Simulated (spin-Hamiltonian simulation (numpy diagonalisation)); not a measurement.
# Energy levels of an O⁻ hole in a magnetic field

Levels of a spin Hamiltonian for a hole on one oxygen ion (O⁻) with the field along z. Spin S = 1/2; g = 2.0138, 2.0198 and 2.0025 along x, y and z; A⊥(¹⁷O) = 44.9 MHz and A∥(¹⁷O) = −320 MHz.

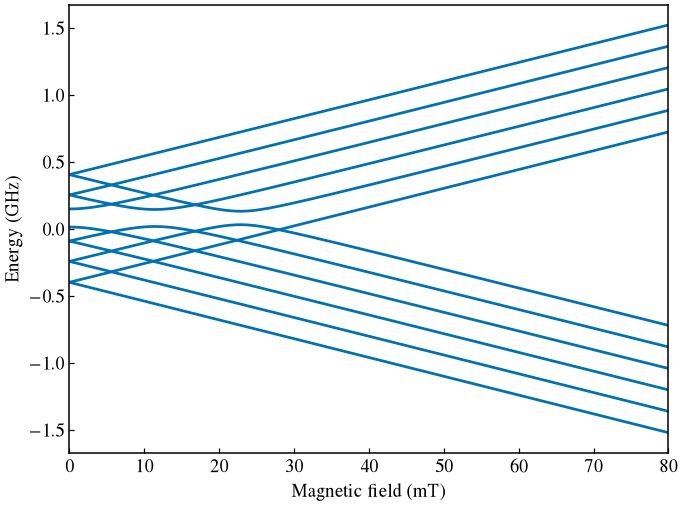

The diagram has 12 levels: 2S + 1 = 2 for the electron spin times 2I + 1 = 6 for the ¹⁷O nucleus. At zero field they fall into seven groups between 0 and 804 MHz above the lowest. The splitting comes from the hyperfine coupling alone. Towards strong fields the slopes approach ±g μ_B/2h = ±14.0 GHz/T. Within each bundle neighbouring levels end up about |A|/2 = 160 MHz apart, with A the hyperfine coupling along z.

Unless a measurement is named, the values are calculated.
